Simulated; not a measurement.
## linear enediyne with direct metal-carbon ends, between Au (111) faces with adatoms

Aim: how well does this molecule conduct, and through which levels?

Method: DFT PBE, plane waves, PAW; relaxation of a junction, electrodes held but for their tips, in the first sound run; inputs show where later runs differ.

## 1. The structure

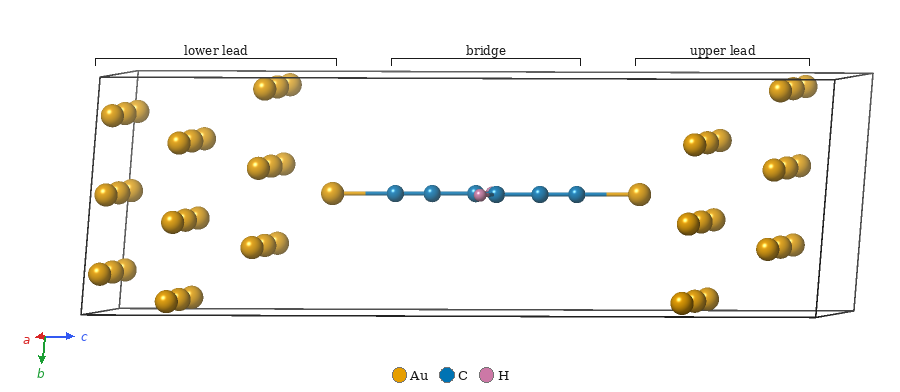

The starting structure, seen from the side, with the c axis across the page (gold orange, carbon blue, hydrogen pink).

The cell holds 55 atoms: 47 Au, 6 C and 2 H. Its edges and angles: a = 8.825 Å, b = 8.825 Å, c = 24.174 Å, α = 90.0°, β = 90.0°, γ = 60.0°. Electrodes: Au (111) 3x3 face with an adatom; the apex atoms were set 10.100 Å apart; the free molecule is C#C/C=C/C#C. Regions: lower lead, 28 atoms (28 Au); bridge, 8 atoms (6 C and 2 H); upper lead, 19 atoms (19 Au). The structure is stacked along c, and the current runs across the ab planes.

## 2. Relaxing the junction

The bridge and the electrodes' tips relax, while 45 atoms stay at the lead's spacing, so that the ends still repeat as a lead.

File input.yaml:

```yaml
crystal:
  lattice:
    - [8.8246926292, 0.0, 0.0]
    - [4.4123463146, 7.6424079975, 0.0]
    - [0.0, 0.0, 24.174334814]
  atoms:
    - { symbol: Au, position: [0.833333333, 0.833333333, 0.0] }
    - { symbol: Au, position: [0.833333333, 0.166666667, 0.0] }
    - { symbol: Au, position: [0.833333333, 0.5, 0.0] }
    - { symbol: Au, position: [0.166666667, 0.833333333, 0.0] }
    - { symbol: Au, position: [0.166666667, 0.166666667, 0.0] }
    - { symbol: Au, position: [0.166666667, 0.5, 0.0] }
    - { symbol: Au, position: [0.5, 0.833333333, 0.0] }
    - { symbol: Au, position: [0.5, 0.166666667, 0.0] }
    - { symbol: Au, position: [0.5, 0.5, 0.0] }
    - { symbol: Au, position: [0.944444444, 0.944444444, 0.099352356] }
    - { symbol: Au, position: [0.944444444, 0.277777778, 0.099352356] }
    - { symbol: Au, position: [0.944444444, 0.611111111, 0.099352356] }
    - { symbol: Au, position: [0.277777778, 0.944444444, 0.099352356] }
    - { symbol: Au, position: [0.277777778, 0.277777778, 0.099352356] }
    - { symbol: Au, position: [0.277777778, 0.611111111, 0.099352356] }
    - { symbol: Au, position: [0.611111111, 0.944444444, 0.099352356] }
    - { symbol: Au, position: [0.611111111, 0.277777778, 0.099352356] }
    - { symbol: Au, position: [0.611111111, 0.611111111, 0.099352356] }
    - { symbol: Au, position: [0.055555556, 0.055555556, 0.198704712] }
    - { symbol: Au, position: [0.055555556, 0.388888889, 0.198704712] }
    - { symbol: Au, position: [0.055555556, 0.722222222, 0.198704712] }
    - { symbol: Au, position: [0.388888889, 0.055555556, 0.198704712] }
    - { symbol: Au, position: [0.388888889, 0.388888889, 0.198704712] }
    - { symbol: Au, position: [0.388888889, 0.722222222, 0.198704712] }
    - { symbol: Au, position: [0.722222222, 0.055555556, 0.198704712] }
    - { symbol: Au, position: [0.722222222, 0.388888889, 0.198704712] }
    - { symbol: Au, position: [0.722222222, 0.722222222, 0.198704712] }
    - { symbol: Au, position: [0.5, 0.5, 0.291102403] }
    - { symbol: C, position: [0.474153633, 0.499999899, 0.37520174] }
    - { symbol: C, position: [0.458957339, 0.499999849, 0.424545482] }
    - { symbol: C, position: [0.440295416, 0.499999821, 0.482917936] }
    - { symbol: C, position: [0.559704626, 0.499999822, 0.517082058] }
    - { symbol: C, position: [0.541042692, 0.499999848, 0.575454513] }
    - { symbol: C, position: [0.525846375, 0.499999895, 0.624798256] }
    - { symbol: H, position: [0.325422377, 0.499999822, 0.499065137] }
    - { symbol: H, position: [0.674577659, 0.499999822, 0.500934853] }
    - { symbol: Au, position: [0.5, 0.5, 0.708897597] }
    - { symbol: Au, position: [0.277777778, 0.277777778, 0.801295288] }
    - { symbol: Au, position: [0.277777778, 0.611111111, 0.801295288] }
    - { symbol: Au, position: [0.277777778, 0.944444444, 0.801295288] }
    - { symbol: Au, position: [0.611111111, 0.277777778, 0.801295288] }
    - { symbol: Au, position: [0.611111111, 0.611111111, 0.801295288] }
    - { symbol: Au, position: [0.611111111, 0.944444444, 0.801295288] }
    - { symbol: Au, position: [0.944444444, 0.277777778, 0.801295288] }
    - { symbol: Au, position: [0.944444444, 0.611111111, 0.801295288] }
    - { symbol: Au, position: [0.944444444, 0.944444444, 0.801295288] }
    - { symbol: Au, position: [0.388888889, 0.388888889, 0.900647644] }
    - { symbol: Au, position: [0.388888889, 0.722222222, 0.900647644] }
    - { symbol: Au, position: [0.388888889, 0.055555556, 0.900647644] }
    - { symbol: Au, position: [0.722222222, 0.388888889, 0.900647644] }
    - { symbol: Au, position: [0.722222222, 0.722222222, 0.900647644] }
    - { symbol: Au, position: [0.722222222, 0.055555556, 0.900647644] }
    - { symbol: Au, position: [0.055555556, 0.388888889, 0.900647644] }
    - { symbol: Au, position: [0.055555556, 0.722222222, 0.900647644] }
    - { symbol: Au, position: [0.055555556, 0.055555556, 0.900647644] }
kpoints:
  mp_grid: { grid: [2, 2, 1] }
scf:
  occupations: { method: fermi_dirac, width: 0.1 }
hamiltonian:
  xc: pbe
relax:
  constraints:
    - { sites: [0, 1, 2, 3, 4, 5, 6, 7, 8, 9, 10, 11, 12, 13, 14, 15, 16, 17, 18, 19, 20, 21, 22, 23, 24, 25, 26, 37, 38, 39, 40, 41, 42, 43, 44, 45, 46, 47, 48, 49, 50, 51, 52, 53, 54] }
  f_tol: 0.05
  max_steps: 35
```

On the command line:

```bash
dft run input.yaml --threads 4 --pin off --max-ram 16384MiB --backend cpu --events-out ev --progress --plain --runs-dir out
```

Numbers of over 12 decimals in the logs are rounded to 6 here.

Log:

```text
Warning: the atoms were moved onto the symmetric positions of the space group found under crystal.symmetry.tolerance 1.0e-5 (fractional; no operation is sought that the atoms, as they stand in a round, miss by more than twice it, and no atom is moved by as much as it), and the run uses the moved positions. Before a round's move an operation carried an atom to 2.63e-6 Å from where it should land, the largest such dist [...]
Engine: dft, aarch64-unknown-linux-gnu
Pseudopotentials: kind: paw
Pseudopotential: Au, paw, valence charge 19, recommended cutoff 420 eV (normal), Au.paw
Pseudopotential: C, paw, valence charge 4, recommended cutoff 420 eV (normal), C.paw
Pseudopotential: H, paw, valence charge 1, recommended cutoff 420 eV (normal), H.paw
Functional definition: PBE
  parameter kappa = 0.804
  parameter beta = 0.066725
  exchange = pbe_x(kappa = kappa, mu = beta*pi^2/3)
  correlation = pbe_c(beta = beta)
Crystal: 55 atoms, lattice volume = 1630.363 Å³
Basis set: ecut = 420 eV, 31815 PW (Γ), exchange–correlation on 120×120×324 points (8 copies of the dense FFT grid, shifted against one another)
Bands: 552, of which v1, the nominal top of the filled ones, is band 460 counted from 1 (459 counted from 0)
Symmetry: 2 space group operations
Space group: P-1 (ITA 2), of the structure as read, at distance tolerance 1.2e-4 Å
k-points: 4
Non-local potential: Au, projectors of the file, l = 0: 3, l = 1: 2, l = 2: 2, l = 3: 1
Non-local potential: C, projectors of the file, l = 0: 2, l = 1: 2, l = 2: 1
Non-local potential: H, projectors of the file, l = 0: 2, l = 1: 1
PAW form: soft (Blöchl's): semilocal exchange-correlation on the pseudo side does not see the compensation charge
PAW one-centre angular grid: Au, 590 points (default); XC on 64 Gauss nodes
PAW one-centre angular grid: C, 110 points (default); XC on 64 Gauss nodes
PAW one-centre angular grid: H, 110 points (default); XC on 64 Gauss nodes
Initial density: superposition of atomic densities (neutral atoms: chi_scale 0, normalization atom), corrected by the library's trained network
Initial wavefunctions: pseudopotential atomic-orbital guess
Functional: x = pbe(κ = 0.804, μ = 0.219515), c = pbe(β = 0.066725)
SCF iter   1: F=—  HF=-619542.295810 eV  |F-HF|=—  |Δ(HF+E_count)|=         —  Δρ=5.17e-3  dr2=7.45e0  ethr=1.77e-3  ⟨swp⟩=6.0  Hψ=8384  notcnv=0  defer=169
preconditioner: auto → LDOS  [metal: Δε(μ)=0.003 eV  Ē_g=8.849 eV  σ=0.100 eV  W_gap=0.01  n_scr=426 (ndim 8)  ℏωp=21.4 eV  f_vac=0.403  D(μ)=35.16/eV (n_scr^D=212)  β→1.0]
SCF iter   2: F=—  HF=-619542.209649 eV  |F-HF|=—  |Δ(HF+E_count)|=   8.62e-2  Δρ=1.02e-2  dr2=1.17e1  ethr=8.11e-4  ⟨swp⟩=2.2  Hψ=2695  notcnv=0  defer=254
SCF iter   3: F=—  HF=-619541.726473 eV  |F-HF|=—  |Δ(HF+E_count)|=   4.83e-1  Δρ=2.01e-3  dr2=2.90e-1  ethr=8.11e-4  ⟨swp⟩=1.0  Hψ=2540  notcnv=0  defer=248
SCF iter   4: F=—  HF=-619541.710027 eV  |F-HF|=—  |Δ(HF+E_count)|=   1.64e-2  Δρ=1.40e-3  dr2=1.53e-1  ethr=3.15e-5  ⟨swp⟩=2.0  Hψ=3032  notcnv=0  defer=248
SCF iter   5: F=—  HF=-619541.715794 eV  |F-HF|=—  |Δ(HF+E_count)|=   5.77e-3  Δρ=1.81e-3  dr2=4.38e-1  ethr=1.67e-5  ⟨swp⟩=2.0  Hψ=1980  notcnv=0  defer=248  recentre
SCF iter   6: F=—  HF=-619541.697146 eV  |F-HF|=—  |Δ(HF+E_count)|=   1.86e-2  Δρ=2.54e-4  dr2=6.30e-3  ethr=1.67e-5  ⟨swp⟩=2.0  Hψ=2215  notcnv=0  defer=248
SCF iter   7: F=—  HF=-619541.699383 eV  |F-HF|=—  |Δ(HF+E_count)|=   2.24e-3  Δρ=7.97e-5  dr2=4.99e-4  ethr=6.86e-7  ⟨swp⟩=2.0  Hψ=3306  notcnv=0  defer=245
SCF iter   8: F=-619541.699337 eV  HF=-619541.699368 eV  |F-HF|=3.11e-5  |Δ(HF+E_count)|=   1.47e-5  Δρ=3.27e-5  dr2=3.96e-5  ethr=6.80e-9  ⟨swp⟩=3.0  Hψ=7760  notcnv=0
SCF 1 converged in 8 iterations: F = -619541.699337 eV  dr2 = 3.96e-5
  greatest PAW one-centre occupation: 1.000 electrons in one spin orbital (limit 2), on the Au atom at site 38 (counted from 0), in its partial waves of l = 0
relax step   1: F+E_penalty+E_count = -619541.69933736 eV  Δ(F+E_penalty+E_count) = +0.000e0 eV  max|allowed force component| = 4.625e0 eV/Å  Δτ_max = 0.0000 Å  (8 SCF iters, dr2 threshold 6.25e-5 eV, accepted)
Initial density: handed on by an earlier stage of this run
Initial wavefunctions: those handed on with the density
iter 1 solved again at ethr=2.46e-4 eV; its pass at ethr=3.10e-3 eV (dr2=2.26e0 eV) is discarded
SCF iter   1: F=—  HF=-619542.114820 eV  |F-HF|=—  |Δ(HF+E_count)|=         —  Δρ=5.59e-3  dr2=2.19e0  ethr=2.46e-4  ⟨swp⟩=1.0  Hψ=7944  notcnv=0  defer=201
preconditioner: auto → LDOS  [metal: Δε(μ)=0.066 eV  Ē_g=8.985 eV  σ=0.100 eV  W_gap=0.16  n_scr=426 (ndim 8)  ℏωp=21.4 eV  f_vac=0.404  D(μ)=34.57/eV (n_scr^D=212)  β→1.0]
SCF iter   2: F=—  HF=-619541.982707 eV  |F-HF|=—  |Δ(HF+E_count)|=   1.32e-1  Δρ=1.85e-3  dr2=1.08e-1  ethr=2.39e-4  ⟨swp⟩=2.0  Hψ=3115  notcnv=0  defer=201
SCF iter   3: F=—  HF=-619541.988916 eV  |F-HF|=—  |Δ(HF+E_count)|=   6.21e-3  Δρ=9.91e-4  dr2=2.62e-2  ethr=1.17e-5  ⟨swp⟩=3.0  Hψ=4669  notcnv=0  defer=209
SCF iter   4: F=—  HF=-619541.985579 eV  |F-HF|=—  |Δ(HF+E_count)|=   3.34e-3  Δρ=2.08e-4  dr2=1.30e-3  ethr=2.86e-6  ⟨swp⟩=3.0  Hψ=4089  notcnv=0  defer=209
SCF iter   5: F=—  HF=-619541.985749 eV  |F-HF|=—  |Δ(HF+E_count)|=   1.70e-4  Δρ=7.52e-5  dr2=1.04e-4  ethr=1.41e-7  ⟨swp⟩=2.8  Hψ=3233  notcnv=0  defer=209
SCF iter   6: F=-619541.985757 eV  HF=-619541.985766 eV  |F-HF|=8.65e-6  |Δ(HF+E_count)|=   1.74e-5  Δρ=2.10e-5  dr2=1.41e-5  ethr=1.09e-8  ⟨swp⟩=3.0  Hψ=7940  notcnv=0
SCF 2 converged in 6 iterations: F = -619541.985757 eV  dr2 = 1.41e-5
relax step   2: F+E_penalty+E_count = -619541.98575750 eV  Δ(F+E_penalty+E_count) = -2.864e-1 eV  max|allowed force component| = 1.177e0 eV/Å  Δτ_max = 0.0667 Å  (6 SCF iters, dr2 threshold 1.00e-4 eV, accepted)
SCF iter   1: F=—  HF=-619542.041763 eV  |F-HF|=—  |Δ(HF+E_count)|=         —  Δρ=2.51e-3  dr2=1.99e-1  ethr=1.34e-3  ⟨swp⟩=5.0  Hψ=5366  notcnv=0  defer=50
preconditioner: auto → LDOS  [metal: Δε(μ)=0.116 eV  Ē_g=8.976 eV  σ=0.100 eV  W_gap=0.28  n_scr=426 (ndim 8)  ℏωp=21.4 eV  f_vac=0.403  D(μ)=33.33/eV (n_scr^D=188)  β→1.0]
SCF iter   2: F=—  HF=-619542.022603 eV  |F-HF|=—  |Δ(HF+E_count)|=   1.92e-2  Δρ=8.12e-4  dr2=1.33e-2  ethr=2.16e-5  ⟨swp⟩=3.0  Hψ=3635  notcnv=0  defer=166
SCF iter   3: F=—  HF=-619542.023812 eV  |F-HF|=—  |Δ(HF+E_count)|=   1.21e-3  Δρ=3.00e-4  dr2=2.16e-3  ethr=1.45e-6  ⟨swp⟩=3.0  Hψ=4297  notcnv=0  defer=166
SCF iter   4: F=—  HF=-619542.023300 eV  |F-HF|=—  |Δ(HF+E_count)|=   5.12e-4  Δρ=1.17e-4  dr2=2.18e-4  ethr=2.35e-7  ⟨swp⟩=2.2  Hψ=3110  notcnv=0  defer=166
[...]
SCF converged after 6 iterations
Free energy (F): -619542.031819 eV
Harris-Foulkes:  -619542.031819 eV  (|F-HF|=3.31e-8)
Internal energy: -619540.984437 eV  (E = F + TS)
E sigma→0 (E₀):  -619541.508128 eV
Entropy (-TS):   -1.047381 eV (-19.043 meV/atom)
Fermi energy:    7.658597 eV
--- Per-component energies (eV) ---
  E_band       = -20961.420733
  E_kinetic    = 28933.741764
  E_local      = -1005796.928251  (includes V_loc(G=0)·N_el)
  E_nonlocal   = 3664.702438
  E_hartree    = 491269.892074
  E_xc         = -10982.345930
  E_vxc        = -13259.110311  (∫ρ·V_xc dr)
  E_paw        = -456815.743326  (= ΣΔE_a)
  E_vpaw       = -17043.648755  (= ΣTr[D̂ρ^β])
  E_aug_tail   = 0.063070  (compensation charges beyond the density's cutoff)
  E_ewald      = 330185.633724
  E_smearing   = -1.047381  (= −TS)
  E_closure    = 0.000000  (closes the sum)
  Σ components = -619542.031819   (vs F -619542.031819, Δ=0.00e0)
--- Forces (eV/Å), atoms counted from 1 ---
  atom   1  Au    -0.00290549     0.00087115     0.00075131
  atom   2  Au     0.00160055    -0.00263671     0.00111242
  atom   3  Au     0.00431928    -0.00012410     0.00061428
  atom   4  Au    -0.00160055     0.00263671    -0.00111242
  atom   5  Au     0.00290549    -0.00087115    -0.00075131
  atom   6  Au    -0.00431928     0.00012410    -0.00061428
  atom   7  Au     0.00382181     0.00678514    -0.00027158
  atom   8  Au    -0.00382181    -0.00678514     0.00027158
  atom   9  Au     0.00000000     0.00000000     0.00000000
  atom  10  Au    -0.00846080    -0.00270782    -0.23332544
  atom  11  Au    -0.04378216     0.02401778    -0.18409683
  atom  12  Au    -0.00140517     0.00796474    -0.22402184
  atom  13  Au    -0.00178886    -0.05666729    -0.18391806
  atom  14  Au     0.04413363     0.02583664    -0.18095502
  atom  15  Au    -0.00226068     0.00681344    -0.32124369
  atom  16  Au     0.01040312    -0.00510445    -0.22902193
  atom  17  Au     0.00091349    -0.00990292    -0.32649770
  atom  18  Au     0.00345042     0.00590422    -0.32612454
  atom  19  Au     0.00048300     0.00041630     0.08389115
  atom  20  Au     0.00231288     0.00119277     0.08780533
  atom  21  Au    -0.08231226     0.04558505     0.13124762
  atom  22  Au    -0.00029796     0.00264388     0.08679944
  atom  23  Au    -0.10507996    -0.09039745     0.24585295
  atom  24  Au     0.01396618     0.13730467     0.26476680
  atom  25  Au    -0.00016482    -0.07360077     0.13941184
  atom  26  Au     0.08321947    -0.06337428     0.28421383
  atom  27  Au     0.07525433     0.04209101     0.13896172
  atom  28  Au     0.00304990     0.00076843    -0.00719222
  atom  29  C     -0.00052558    -0.00050954     0.01041559
  atom  30  C     -0.00559367    -0.00012511     0.01168591
  atom  31  C     -0.00497750    -0.00034021    -0.00139347
  atom  32  C      0.00497750     0.00034021     0.00139347
  atom  33  C      0.00559367     0.00012511    -0.01168591
  atom  34  C      0.00052558     0.00050954    -0.01041559
  atom  35  H     -0.00864186    -0.00131627    -0.01069766
  atom  36  H      0.00864186     0.00131627     0.01069766
  atom  37  Au    -0.00304990    -0.00076843     0.00719222
  atom  38  Au    -0.07525433    -0.04209101    -0.13896172
  atom  39  Au    -0.08321947     0.06337428    -0.28421383
  atom  40  Au     0.00016482     0.07360077    -0.13941184
[...]
atom  44  Au     0.08231226    -0.04558505    -0.13124762
  atom  45  Au    -0.00231288    -0.00119277    -0.08780533
  atom  46  Au    -0.00048300    -0.00041630    -0.08389115
  atom  47  Au    -0.00345042    -0.00590422     0.32612454
  atom  48  Au    -0.00091349     0.00990292     0.32649770
  atom  49  Au    -0.01040312     0.00510445     0.22902193
  atom  50  Au     0.00226068    -0.00681344     0.32124369
  atom  51  Au    -0.04413363    -0.02583664     0.18095502
  atom  52  Au     0.00178886     0.05666729     0.18391806
  atom  53  Au     0.00140517    -0.00796474     0.22402184
  atom  54  Au     0.04378216    -0.02401778     0.18409683
  atom  55  Au     0.00846080     0.00270782     0.23332544
  max |Σ_I F_I| component: 1.67e-16 eV/Å
--- Relaxed structure (6 steps of the walk, 6 accepted, 0 SCFs on fresh bases) ---
  F+E_penalty+E_count = -619542.03181870 eV   max|allowed force component| = 1.169e-2 eV/Å
  atoms:
    - { symbol: Au, position: [0.833333, 0.833333, 1.7662639244322423e-18] }
    - { symbol: Au, position: [0.833333, 0.166667, 1.7662639244322423e-18] }
    - { symbol: Au, position: [0.833333, 0.5, 1.7662639244322423e-18] }
    - { symbol: Au, position: [0.166667, 0.833333, 1.7662639244322423e-18] }
    - { symbol: Au, position: [0.166667, 0.166667, 1.7662639244322423e-18] }
    - { symbol: Au, position: [0.166667, 0.5, 1.7662639244322423e-18] }
    - { symbol: Au, position: [0.500000, 0.833333, 1.7662639244322423e-18] }
    - { symbol: Au, position: [0.500000, 0.166667, 1.7662639244322423e-18] }
    - { symbol: Au, position: [0.5, 0.5, 1.7662639244322423e-18] }
    - { symbol: Au, position: [0.944444, 0.944444, 0.099352] }
    - { symbol: Au, position: [0.944444444, 0.277778, 0.099352] }
    - { symbol: Au, position: [0.944444, 0.611111, 0.099352] }
    - { symbol: Au, position: [0.277778, 0.944444, 0.099352] }
    - { symbol: Au, position: [0.277778, 0.277778, 0.099352] }
    - { symbol: Au, position: [0.277778, 0.611111, 0.099352] }
    - { symbol: Au, position: [0.611111111, 0.944444, 0.099352] }
    - { symbol: Au, position: [0.611111, 0.277778, 0.099352] }
    - { symbol: Au, position: [0.611111, 0.611111, 0.099352] }
    - { symbol: Au, position: [0.055556, 0.055556, 0.198705] }
    - { symbol: Au, position: [0.055556, 0.388889, 0.198705] }
    - { symbol: Au, position: [0.055556, 0.722222, 0.198705] }
    - { symbol: Au, position: [0.388889, 0.055556, 0.198705] }
    - { symbol: Au, position: [0.388889, 0.388889, 0.198705] }
    - { symbol: Au, position: [0.388889, 0.722222, 0.198705] }
    - { symbol: Au, position: [0.722222, 0.055556, 0.198705] }
    - { symbol: Au, position: [0.722222, 0.388889, 0.198705] }
    - { symbol: Au, position: [0.722222, 0.722222, 0.198705] }
    - { symbol: Au, position: [0.498764, 0.501967, 0.290991] }
    - { symbol: C, position: [0.485063, 0.500050, 0.371735] }
    - { symbol: C, position: [0.471866, 0.499360, 0.422889] }
    - { symbol: C, position: [0.445505, 0.498280, 0.479840] }
    - { symbol: C, position: [0.554495, 0.501720, 0.520160] }
    - { symbol: C, position: [0.528134, 0.500640, 0.577111] }
    - { symbol: C, position: [0.514937, 0.499950, 0.628265] }
    - { symbol: H, position: [0.328993, 0.494440, 0.493229] }
    - { symbol: H, position: [0.671007, 0.505560, 0.506771] }
    - { symbol: Au, position: [0.501236, 0.498033, 0.709009] }
    - { symbol: Au, position: [0.277778, 0.277778, 0.801295] }
    - { symbol: Au, position: [0.277778, 0.611111, 0.801295] }
    - { symbol: Au, position: [0.277778, 0.944444, 0.801295] }
    - { symbol: Au, position: [0.611111, 0.277778, 0.801295] }
    - { symbol: Au, position: [0.611111, 0.611111, 0.801295] }
    - { symbol: Au, position: [0.611111111, 0.944444, 0.801295] }
    - { symbol: Au, position: [0.944444444, 0.277778, 0.801295] }
    - { symbol: Au, position: [0.944444, 0.611111, 0.801295] }
    - { symbol: Au, position: [0.944444, 0.944444, 0.801295] }
    - { symbol: Au, position: [0.388889, 0.388889, 0.900647644] }
    - { symbol: Au, position: [0.388889, 0.722222, 0.900647644] }
    - { symbol: Au, position: [0.388889, 0.055556, 0.900647644] }
    - { symbol: Au, position: [0.722222, 0.388889, 0.900647644] }
    - { symbol: Au, position: [0.722222, 0.722222, 0.900647644] }
    - { symbol: Au, position: [0.722222, 0.055556, 0.900647644] }
    - { symbol: Au, position: [0.055556, 0.388889, 0.900647644] }
    - { symbol: Au, position: [0.055556, 0.722222, 0.900647644] }
    - { symbol: Au, position: [0.055556, 0.055556, 0.900647644] }
```

Run time: 6.2 min. Hardware: 4 threads of Arm Neoverse V2, shared host; peak memory 11 GiB; 24 min of CPU time.

(Part 1 of 3 ends here.)

[Logs are printed without paths, hosts, clocks, repeated set-up lines and the standing remarks that a program may print on its own settings, such as how far it seeks lower states.]

[Hosts, paths, dates, database ids (printed as entryN), source tags and the programs' standing remarks are cut or masked in the printed files.]
